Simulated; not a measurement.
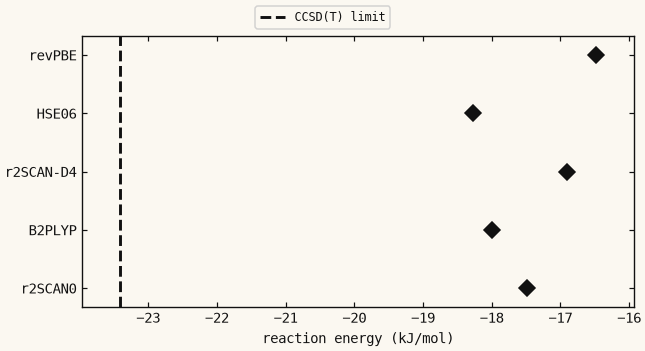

Electronic reaction energy of C₂H₆O₂Zn (C[O][Zn][O]C) + InNH₂F₂ ([NH2][In]([F])[F]) → CH₄F₂InN (C[NH][In]([F])[F]) + CH₄O₂Zn (C[O][Zn][OH]) (SMILES in brackets) at several levels (functionals in def2-TZVPP unless a basis is named), isolated molecules at PBE0-D4 triple-zeta geometries, minima by their frequencies, no zero-point or thermal terms. The line is frozen-core CCSD(T) at the basis limit (MP2 extrapolated from triple and quadruple zeta, plus CCSD(T) less MP2 in a smaller set). Choice of cores on heavy atoms: Zn/Cu 3s3p. B2PLYP holds a correlation term that converges slowly with the basis, so part of the distance to the limit is basis error. No dispersion term is added to revPBE, HSE06, B2PLYP and r2SCAN0. Core potentials past Kr.

What range do the values span, the line included?

Answer. From −23.4 kJ/mol (CCSD(T) limit) to −16.5 kJ/mol (revPBE).

Which level comes closest to the line (CCSD(T) limit), and which misses most?

Answer. Closest HSE06 (−18.3 kJ/mol), against −23.4 kJ/mol; farthest revPBE (−16.5 kJ/mol).

Caveats: no scalar relativity up to krypton; outer-core shells are correlated without core-valence functions, which makes the correlated values less sure; spin-orbit coupling is left out, and with In it can shift these values; one conformer of each flexible molecule.
